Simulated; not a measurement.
# BeCdCu3: one candidate of a structure search, part 3 of 3

The task: take a trial cell of BeCdCu3 to zero force and stress.

DFT PBE, scalar-relativistic, plane waves, PAW. The steps go on from the part before.

**4. Relaxation on the finer mesh**

The end of the coarse run is made exact in the group found at a tolerance of 0.06 Å and reduced to its primitive cell.

Input file input.yaml:

```yaml
crystal:
  lattice:
    - [4.1323209017, 0.0, 0.0]
    - [0.0, 4.1323209017, 0.0]
    - [0.0, 0.0, 4.1323209017]
  atoms:
    - { symbol: Be, position: [0.5, 0.5, 0.5] }
    - { symbol: Cd, position: [0.0, 0.0, 0.0] }
    - { symbol: Cu, position: [0.0, 0.5, 0.5] }
    - { symbol: Cu, position: [0.5, 0.0, 0.5] }
    - { symbol: Cu, position: [0.5, 0.5, 0.0] }
basis:
  ecutwfc: 420
kpoints:
  mp_grid: { grid: [10, 10, 10] }
hamiltonian:
  xc: pbe
scf:
  occupations: { method: gaussian, width: 0.1 }
output:
  forces: true
  stress: true
  eigenvalues: true
  write_density: true
  write_potential: true
  elf: true
  volumetric_format: npy
relax:
  adjacent_minimum: "off"
  f_tol: 0.01
  max_steps: 80
  cell: { stress_tol: 0.05 }
```

Run with:

```sh
$ dft run input.yaml --threads 1 --pin off --max-ram 2560MiB --backend cpu --events-out ev --progress --plain --runs-dir out
```

The log of the run:

```text
Warning: RAYON_NUM_THREADS=1 ignored (pool sized by the plan → 1); use --threads N
Engine: dft, aarch64-unknown-linux-gnu
Pseudopotentials: kind: paw
Pseudopotential: Be, paw, valence charge 2, recommended cutoff 420 eV (normal), Be.paw
Pseudopotential: Cd, paw, valence charge 20, recommended cutoff 420 eV (normal), Cd.paw
Pseudopotential: Cu, paw, valence charge 19, recommended cutoff 420 eV (normal), Cu.paw
Functional definition: PBE
  parameter kappa = 0.804
  parameter beta = 0.06672455060314922
  exchange = pbe_x(kappa = kappa, mu = beta*pi^2/3)
  correlation = pbe_c(beta = beta)
Crystal: 5 atoms, lattice volume = 70.564 Å³
Basis set: ecut = 420 eV, 1357 PW (Γ), exchange–correlation on 60×60×60 points (8 copies of the dense FFT grid, shifted against one another)
Bands: 48, of which v1, the nominal top of the filled ones, is band 40 counted from 1 (39 counted from 0)
Symmetry: 48 space group operations
Space group: Pm-3m (ITA 221), of the structure as read, at distance tolerance 4.1e-5 Å
k-points: 56 of 1000
Non-local potential: Be, projectors of the file, l = 0: 2, l = 1: 2, l = 2: 1
Non-local potential: Cd, projectors of the file, l = 0: 3, l = 1: 2, l = 2: 2, l = 3: 1
Non-local potential: Cu, projectors of the file, l = 0: 3, l = 1: 2, l = 2: 3, l = 3: 1
PAW form: soft (Blöchl's): semilocal exchange-correlation on the pseudo side does not see the compensation charge
PAW one-centre angular grid: Be, 110 points (default); XC on 64 Gauss nodes
PAW one-centre angular grid: Cd, 590 points (default); XC on 64 Gauss nodes
PAW one-centre angular grid: Cu, 590 points (default); XC on 64 Gauss nodes
Initial density: superposition of atomic densities (neutral atoms: chi_scale 0, normalization atom), corrected by the library's trained network
Initial wavefunctions: pseudopotential atomic-orbital guess
Functional: x = pbe(κ = 0.804, μ = 0.2195149727645171), c = pbe(β = 0.06672455060314922)
SCF iter   1: F=—  HF=-28221.213557 eV  |F-HF|=—  |Δ(HF+E_count)|=         —  Δρ=3.14e-3  dr2=1.42e-2  ethr=1.77e-3  ⟨swp⟩=6.5  Hψ=10236  notcnv=0  defer=15
preconditioner: auto → Kerker (q_TF=auto, 2.780 Å⁻¹)  [metal: Δε(μ)=0.090 eV  Ē_g=9.847 eV  σ=0.100 eV  W_gap=0.47  n_scr=26 (ndim 8)  ℏωp=30.3 eV  f_vac=0.000  D(μ)=1.53/eV (n_scr^D=6)]
SCF iter   2: F=—  HF=-28221.211771 eV  |F-HF|=—  |Δ(HF+E_count)|=   1.79e-3  Δρ=1.70e-3  dr2=4.07e-3  ethr=1.80e-5  ⟨swp⟩=1.0  Hψ=3136  notcnv=0  defer=23
SCF iter   3: F=—  HF=-28221.210949 eV  |F-HF|=—  |Δ(HF+E_count)|=   8.23e-4  Δρ=1.37e-3  dr2=1.39e-3  ethr=5.15e-6  ⟨swp⟩=2.0  Hψ=3416  notcnv=0  defer=23
SCF iter   4: F=—  HF=-28221.210563 eV  |F-HF|=—  |Δ(HF+E_count)|=   3.86e-4  Δρ=3.98e-4  dr2=3.32e-4  ethr=1.76e-6  ⟨swp⟩=2.0  Hψ=3372  notcnv=0  defer=23
SCF iter   5: F=—  HF=-28221.210462 eV  |F-HF|=—  |Δ(HF+E_count)|=   1.01e-4  Δρ=1.07e-4  dr2=8.92e-6  ethr=4.20e-7  ⟨swp⟩=2.0  Hψ=3516  notcnv=0  defer=23
SCF iter   6: F=—  HF=-28221.210444 eV  |F-HF|=—  |Δ(HF+E_count)|=   1.75e-5  Δρ=5.22e-5  dr2=2.27e-6  ethr=1.13e-8  ⟨swp⟩=2.3  Hψ=3799  notcnv=0  defer=23
SCF iter   7: F=—  HF=-28221.210444 eV  |F-HF|=—  |Δ(HF+E_count)|=   5.03e-7  Δρ=1.45e-5  dr2=1.66e-7  ethr=2.88e-9  ⟨swp⟩=2.0  Hψ=3514  notcnv=0  defer=23
SCF iter   8: F=-28221.210444 eV  HF=-28221.210444 eV  |F-HF|=7.53e-9  |Δ(HF+E_count)|=   4.15e-8  Δρ=5.36e-6  dr2=1.65e-8  ethr=1.27e-10  ⟨swp⟩=11.4  Hψ=17305  notcnv=0
SCF 1 converged in 8 iterations: F = -28221.210444 eV  dr2 = 1.65e-8
relax step   1: F+E_penalty+E_count = -28221.21044351 eV  Δ(F+E_penalty+E_count) = +0.000e0 eV  max|allowed force component| = 7.139e-29 eV/Å  Δτ_max = 0.0000 Å  P = -0.314 GPa  Ω = 70.564 Å³  (8 SCF iters, dr2 threshold 1.00e-7 eV, accepted)
Crystal: 5 atoms, lattice volume = 70.412 Å³
Initial density: handed on by an earlier stage of this run
Initial wavefunctions: those handed on with the density
iter 1 solved again at ethr=4.91e-7 eV; its pass at ethr=3.10e-3 eV (dr2=3.88e-4 eV) is discarded
SCF iter   1: F=—  HF=-28221.210816 eV  |F-HF|=—  |Δ(HF+E_count)|=         —  Δρ=8.05e-4  dr2=3.58e-4  ethr=4.91e-7  ⟨swp⟩=2.5  Hψ=9497  notcnv=0
preconditioner: auto → Kerker (q_TF=auto, 2.781 Å⁻¹)  [metal: Δε(μ)=0.088 eV  Ē_g=9.849 eV  σ=0.100 eV  W_gap=0.46  n_scr=26 (ndim 8)  ℏωp=30.3 eV  f_vac=0.000  D(μ)=1.62/eV (n_scr^D=6)]
SCF iter   2: F=—  HF=-28221.210776 eV  |F-HF|=—  |Δ(HF+E_count)|=   4.08e-5  Δρ=1.66e-4  dr2=2.95e-5  ethr=4.53e-7  ⟨swp⟩=2.0  Hψ=3271  notcnv=0
SCF iter   3: F=—  HF=-28221.210729 eV  |F-HF|=—  |Δ(HF+E_count)|=   4.65e-5  Δρ=1.19e-4  dr2=1.34e-5  ethr=3.74e-8  ⟨swp⟩=2.5  Hψ=3595  notcnv=0
SCF iter   4: F=—  HF=-28221.210726 eV  |F-HF|=—  |Δ(HF+E_count)|=   2.62e-6  Δρ=3.47e-5  dr2=5.88e-7  ethr=1.70e-8  ⟨swp⟩=2.0  Hψ=3572  notcnv=0
iter 5 did not close the SCF: its close was put off for the readings that it lacked (scf_convergence_deferred on its scf_iter line)
SCF iter   5: F=-28221.210727 eV  HF=-28221.210727 eV  |F-HF|=2.27e-8  |Δ(HF+E_count)|=   2.06e-7  Δρ=5.20e-6  dr2=4.22e-8  ethr=7.44e-10  ⟨swp⟩=2.0  Hψ=3714  notcnv=0
SCF iter   6: F=-28221.210727 eV  HF=-28221.210727 eV  |F-HF|=2.96e-9  |Δ(HF+E_count)|=   1.99e-9  Δρ=1.27e-6  dr2=2.21e-9  ethr=5.34e-11  ⟨swp⟩=5.0  Hψ=14875  notcnv=0
SCF 2 converged in 6 iterations: F = -28221.210727 eV  dr2 = 2.21e-9
relax step   2: F+E_penalty+E_count = -28221.21072666 eV  Δ(F+E_penalty+E_count) = -2.831e-4 eV  max|allowed force component| = 2.391e-29 eV/Å  Δτ_max = 0.0000 Å  P = -0.133 GPa  Ω = 70.412 Å³  energy of the carried Pulay correction = +7.151e-5 eV  (6 SCF iters, dr2 threshold 2.46e-7 eV, accepted)
Crystal: 5 atoms, lattice volume = 70.301 Å³
iter 1 solved again at ethr=2.63e-7 eV; its pass at ethr=3.10e-3 eV (dr2=2.08e-4 eV) is discarded
SCF iter   1: F=—  HF=-28221.210879 eV  |F-HF|=—  |Δ(HF+E_count)|=         —  Δρ=5.90e-4  dr2=1.92e-4  ethr=2.63e-7  ⟨swp⟩=2.5  Hψ=9569  notcnv=0
preconditioner: auto → Kerker (q_TF=auto, 2.782 Å⁻¹)  [metal: Δε(μ)=0.087 eV  Ē_g=9.861 eV  σ=0.100 eV  W_gap=0.46  n_scr=26 (ndim 8)  ℏωp=30.4 eV  f_vac=0.000  D(μ)=1.61/eV (n_scr^D=6)]
SCF iter   2: F=—  HF=-28221.210869 eV  |F-HF|=—  |Δ(HF+E_count)|=   1.01e-5  Δρ=1.22e-4  dr2=1.59e-5  ethr=2.43e-7  ⟨swp⟩=2.0  Hψ=3270  notcnv=0
SCF iter   3: F=—  HF=-28221.210827 eV  |F-HF|=—  |Δ(HF+E_count)|=   4.26e-5  Δρ=8.75e-5  dr2=7.29e-6  ethr=2.01e-8  ⟨swp⟩=2.4  Hψ=3550  notcnv=0
SCF iter   4: F=—  HF=-28221.210825 eV  |F-HF|=—  |Δ(HF+E_count)|=   1.42e-6  Δρ=2.56e-5  dr2=3.18e-7  ethr=9.23e-9  ⟨swp⟩=2.0  Hψ=3573  notcnv=0
iter 5 did not close the SCF: its close was put off for the readings that it lacked (scf_convergence_deferred on its scf_iter line)
SCF iter   5: F=-28221.210825 eV  HF=-28221.210825 eV  |F-HF|=1.38e-8  |Δ(HF+E_count)|=   1.13e-7  Δρ=4.03e-6  dr2=2.48e-8  ethr=4.03e-10  ⟨swp⟩=2.0  Hψ=3707  notcnv=0
SCF iter   6: F=-28221.210825 eV  HF=-28221.210825 eV  |F-HF|=1.79e-9  |Δ(HF+E_count)|=  4.37e-11  Δρ=1.01e-6  dr2=1.34e-9  ethr=3.14e-11  ⟨swp⟩=5.0  Hψ=14492  notcnv=0
SCF 3 converged in 6 iterations: F = -28221.210825 eV  dr2 = 1.34e-9
relax step   3: F+E_penalty+E_count = -28221.21082530 eV  Δ(F+E_penalty+E_count) = -9.864e-5 eV  max|allowed force component| = 3.482e-29 eV/Å  Δτ_max = 0.0000 Å  P = +0.001 GPa  Ω = 70.301 Å³  energy of the carried Pulay correction = +1.241e-4 eV  (6 SCF iters, dr2 threshold 4.43e-8 eV, accepted)
Initial wavefunctions: pseudopotential atomic-orbital guess (no wavefunctions were taken with the density)
iter 1 solved again at ethr=1.27e-6 eV; its pass at ethr=3.10e-3 eV (dr2=1.01e-3 eV) is discarded
SCF iter   1: F=—  HF=-28221.210728 eV  |F-HF|=—  |Δ(HF+E_count)|=         —  Δρ=8.92e-6  dr2=9.52e-9  ethr=1.27e-6  ⟨swp⟩=2.1  Hψ=14958  notcnv=0
eigensolver tolerance schedule: the retry pair's looser diagonalisation over-reported the residual by 105613.31 of it (diagonalisation noise at an unbounded share of the residual, at the tolerance the schedule requests for it); recorded, not acted on — ethr = c·dr2/N_el stays at c = 1.0e-1
preconditioner: auto → Kerker (q_TF=auto, 2.782 Å⁻¹)  [metal: Δε(μ)=0.089 eV  Ē_g=9.864 eV  σ=0.100 eV  W_gap=0.47  n_scr=26 (ndim 8)  ℏωp=30.4 eV  f_vac=0.000  D(μ)=1.61/eV (n_scr^D=6)]
SCF iter   2: F=—  HF=-28221.210710 eV  |F-HF|=—  |Δ(HF+E_count)|=   1.77e-5  Δρ=6.87e-6  dr2=1.99e-8  ethr=1.20e-11  ⟨swp⟩=3.1  Hψ=7126  notcnv=0
SCF iter   3: F=—  HF=-28221.210710 eV  |F-HF|=—  |Δ(HF+E_count)|=  1.86e-10  Δρ=2.57e-6  dr2=2.72e-9  ethr=1.20e-11  ⟨swp⟩=2.1  Hψ=3449  notcnv=0
SCF iter   4: F=—  HF=-28221.210710 eV  |F-HF|=—  |Δ(HF+E_count)|=  6.18e-10  Δρ=4.40e-7  dr2=8.09e-11  ethr=3.44e-12  ⟨swp⟩=2.0  Hψ=3995  notcnv=0
iter 5 did not close the SCF: its close was put off for the readings that it lacked (scf_convergence_deferred on its scf_iter line)
SCF iter   5: F=-28221.210710 eV  HF=-28221.210710 eV  |F-HF|=7.28e-12  |Δ(HF+E_count)|=  5.09e-11  Δρ=1.90e-7  dr2=2.39e-11  ethr=1.00e-12  ⟨swp⟩=1.0  Hψ=2712  notcnv=0
SCF iter   6: F=-28221.210710 eV  HF=-28221.210710 eV  |F-HF|=7.28e-12  |Δ(HF+E_count)|=  7.28e-12  Δρ=8.08e-8  dr2=8.31e-12  ethr=1.00e-12  ⟨swp⟩=3.9  Hψ=10664  notcnv=0
SCF 4 converged in 6 iterations: F = -28221.210710 eV  dr2 = 8.31e-12
relax step   4: F+E_penalty+E_count = -28221.21071025 eV  Δ(F+E_penalty+E_count) = +1.150e-4 eV  max|allowed force component| = 4.286e-29 eV/Å  Δτ_max = 0.0000 Å  P = +0.002 GPa  Ω = 70.301 Å³  stress off target by 1.83e-3 GPa  SCF on the basis re-selected at this cell (its energy is not comparable with the rows above)  (6 SCF iters)
basis re-selected at this cell: Δ(F+E_penalty+E_count) = +1.150e-4 eV, ΔP = +0.001 GPa vs the last step (what re-selecting the basis moved, of the pressure what is left beyond the Pulay correction that the steps carried, after the strain that the cell walked since its last selection, with what the two solves' SCF thresholds leave and, on support functions, any second-order correction that the steps lacked; it is no measure of the basis error at this ecutwfc). This SCF's stress stands 1.83e-3 GPa from its target on what of the cell is left free (relax.cell.stress_tol is 5.00e-2 GPa) and its largest allowed force component is 4.29e-29 eV/Å (relax.f_tol is 1.00e-2 eV/Å): within both
SCF converged after 6 iterations
Free energy (F): -28221.210710 eV
Harris-Foulkes:  -28221.210710 eV  (|F-HF|=7.28e-12)
Internal energy: -28221.202672 eV  (E = F + TS)
E sigma→0 (E₀):  -28221.206691 eV
Entropy (-TS):   -0.008038 eV (-1.608 meV/atom)
Fermi energy:    13.503787 eV
--- Per-component energies (eV) ---
  E_band       = -1674.983490
  E_kinetic    = 1422.773470
  E_local      = -16638.111821  (includes V_loc(G=0)·N_el)
  E_nonlocal   = 1210.438533
  E_hartree    = 7409.049891
  E_xc         = -463.304746
  E_vxc        = -586.549426  (∫ρ·V_xc dr)
  E_paw        = -9133.823591  (= ΣΔE_a)
  E_vpaw       = -1901.634953  (= ΣTr[D̂ρ^β])
  E_aug_tail   = 0.000792  (compensation charges beyond the density's cutoff)
  E_ewald      = -12028.225200
  E_smearing   = -0.008038  (= −TS)
  E_closure    = -0.000000  (closes the sum)
  Σ components = -28221.210710   (vs F -28221.210710, Δ=0.00e0)
--- Forces (eV/Å), atoms counted from 1 ---
  atom   1  Be     0.00000000     0.00000000     0.00000000
  atom   2  Cd     0.00000000     0.00000000    -0.00000000
  atom   3  Cu     0.00000000     0.00000000    -0.00000000
  atom   4  Cu     0.00000000     0.00000000     0.00000000
  atom   5  Cu    -0.00000000    -0.00000000     0.00000000
  max |Σ_I F_I| component: 2.18e-29 eV/Å
--- Stress (GPa, compression-positive) ---
        0.001834       0.000000       0.000000
        0.000000       0.001834       0.000000
        0.000000       0.000000       0.001834
  P = ⅓ Tr σ = 0.0018 GPa (0.018 kbar)
--- Band table (eV; the first three rows and the last of 56) ---
  k-point 0: bands = ["-99.4749", "-99.4731", "-99.4731", "-89.1167", "-57.0498", "-57.0498", "-57.0498", "-56.7441", "-56.7441", "-56.7441", "-56.7425", "-56.7425", "-56.7425", "-50.1688", "-50.1688", "-50.1688", "4.5051", "4.7797", "4.7797", "4.9409", "4.9409", "4.9409", "8.3819", "9.6661", "9.6661", "9.6661", "10.1343", "10.1343", "10.5132", "10.5132", "10.7983", "10.7983", "10.7983", "11.0341", "11.0341", "11.0341", "11.1756", "12.2031", "12.2031", "12.2031", "16.3113", "16.7336", "16.7336", "19.4930", "19.4930", "19.4930", "22.2711", "22.2711"]
  k-point 1: bands = ["-99.4749", "-99.4732", "-99.4731", "-89.1167", "-57.0498", "-57.0498", "-57.0498", "-56.7441", "-56.7440", "-56.7440", "-56.7425", "-56.7425", "-56.7425", "-50.1688", "-50.1688", "-50.1688", "4.5912", "4.7853", "4.7970", "4.9387", "4.9387", "4.9429", "8.4004", "9.6675", "9.6749", "9.6749", "10.0964", "10.1583", "10.4238", "10.5124", "10.7383", "10.7383", "10.7933", "10.9236", "10.9236", "11.0341", "11.1580", "11.7877", "12.4434", "12.4434", "16.3735", "16.7679", "17.2359", "19.3784", "19.3784", "19.4704", "21.8374", "22.0715"]
  k-point 2: bands = ["-99.4748", "-99.4733", "-99.4732", "-89.1167", "-57.0498", "-57.0498", "-57.0497", "-56.7441", "-56.7439", "-56.7439", "-56.7427", "-56.7427", "-56.7425", "-50.1689", "-50.1688", "-50.1688", "4.7879", "4.8002", "4.9029", "4.9330", "4.9330", "4.9483", "8.4266", "9.6712", "9.7023", "9.7023", "9.8754", "10.1861", "10.2267", "10.5104", "10.5244", "10.5244", "10.7802", "10.8118", "10.8118", "11.0342", "11.1065", "11.1087", "12.9762", "12.9762", "16.4103", "16.8709", "18.0835", "18.9382", "18.9382", "19.8270", "20.9572", "21.9387"]
  k-point 55: bands = ["-99.4738", "-99.4738", "-99.4738", "-89.1167", "-57.0615", "-57.0433", "-57.0433", "-56.7493", "-56.7493", "-56.7493", "-56.7376", "-56.7376", "-56.7376", "-50.1690", "-50.1690", "-50.1690", "4.7237", "4.7237", "4.7237", "5.0913", "5.0913", "8.4410", "8.4410", "8.4410", "8.9033", "9.8293", "10.2761", "10.2761", "10.2761", "10.3687", "10.3687", "10.3687", "10.8982", "10.8982", "11.0648", "11.0648", "11.0648", "12.0366", "12.0366", "12.0366", "13.4312", "13.4312", "13.4312", "14.3433", "26.0164", "26.0164", "26.0164", "26.9554"]
--- Relaxed structure (3 steps of the walk, 3 accepted, 1 SCFs on fresh bases) ---
  F+E_penalty+E_count = -28221.21071025 eV   max|allowed force component| = 4.286e-29 eV/Å   (the final SCF, on the basis selected at the relaxed cell)
  cell:  # Å, volume = 70.3007 Å³
    - [4.127178327691825, 5.4568015090971685e-34, -6.419766481290785e-35]
    - [3.5308715647099323e-34, 4.127178327691825, 4.0123540508067405e-36]
    - [-6.419766481290785e-35, 4.0123540508067405e-36, 4.127178327691825]
  atoms:
    - { symbol: Be, position: [0.5, 0.5, 0.5] }
    - { symbol: Cd, position: [3.193576579114861e-37, 4.020417070742069e-38, 5.461698660965825e-38] }
    - { symbol: Cu, position: [-2.5715497867431894e-37, 0.5, 0.5] }
    - { symbol: Cu, position: [0.5, 4.399701698743773e-38, 0.5] }
    - { symbol: Cu, position: [0.5, 0.5, -6.068554070290675e-39] }
```

Run time: 46 s. Hardware: 1 thread of Arm Neoverse V1, shared host; peak memory 0.45 GiB.

Relaxation path:

| step | E - E(step 1) (eV/cell) | largest force component (eV/Å) | pressure (GPa) | volume (Å³) |
| --- | --- | --- | --- | --- |
| 1 | 0.0000 | 0.0000 | -0.31 | 70.56 |
| 2 | -0.0003 | 0.0000 | -0.13 | 70.41 |
| 3 | -0.0004 | 0.0000 | 0.00 | 70.30 |
| 4 | -0.0003 | 0.0000 | 0.00 | 70.30 |

Step 1 is the start. Step 4 repeats the geometry before it on a plane-wave basis chosen anew for that cell, so its energy need not be comparable with the rows above.

|  | before | after | change |
| --- | --- | --- | --- |
| a (Å) | 4.132 | 4.127 | -0.1 % |
| b (Å) | 4.132 | 4.127 | -0.1 % |
| c (Å) | 4.132 | 4.127 | -0.1 % |
| volume (Å³/atom) | 14.11 | 14.06 | -0.4 % |
| shortest distance (Å) | 2.066 | 2.064 | -0.1 % |
| space group (0.01 Å) | Pm-3m | Pm-3m | same |

Forces and stress were held to the start's 48 operations: a distortion of lower symmetry was not tested.

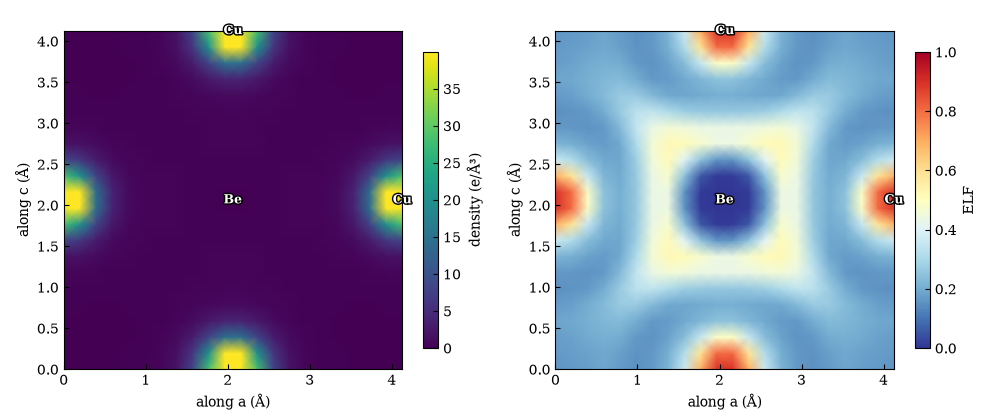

Density (left) and ELF (right) in a lattice plane of the grid's cell (edges 4.13 and 4.13 Å, at 0.500 of the third edge), which holds Be and Cu. Only atoms in the plane are labelled; the density scale stops at 39.97 e/Å³. Both are smooth fields of the valence electrons: close to the nuclei they are not physical.

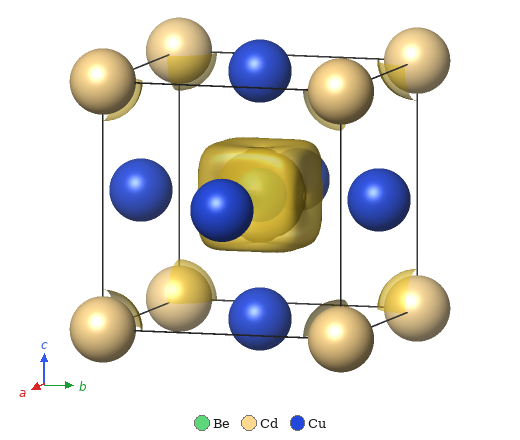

Surface of ELF = 0.47, drawn in one cell.

Outside the cores ELF peaks at 0.53 beside Be, off the lines to its neighbours, 1.0 Å from Be.

**5. Outcome**

This closing draws on all 3 parts. Changes of volume or cell count from the first structure of part 1.

| quantity | value |
| --- | --- |
| symmetry at the end (tolerance 0.05 Å) | space group Pm-3m (No. 221) |
| conventional cell | a = 4.127 Å, b = 4.127 Å, c = 4.127 Å, α = 90.00°, β = 90.00°, γ = 90.00° |
| volume | 14.06 Å³/atom |
| energy over the elements | +0.31 eV/atom |
| gap on the mesh | none (metal) |

**Reading.** The space group Pm-3m (No. 221) is kept, and the volume per atom grows by 11.9 % from the first guess. The formation energy is positive, so the separate elements lie lower. No finished test with a distortion of lower symmetry is shown, so the end may be a saddle point.
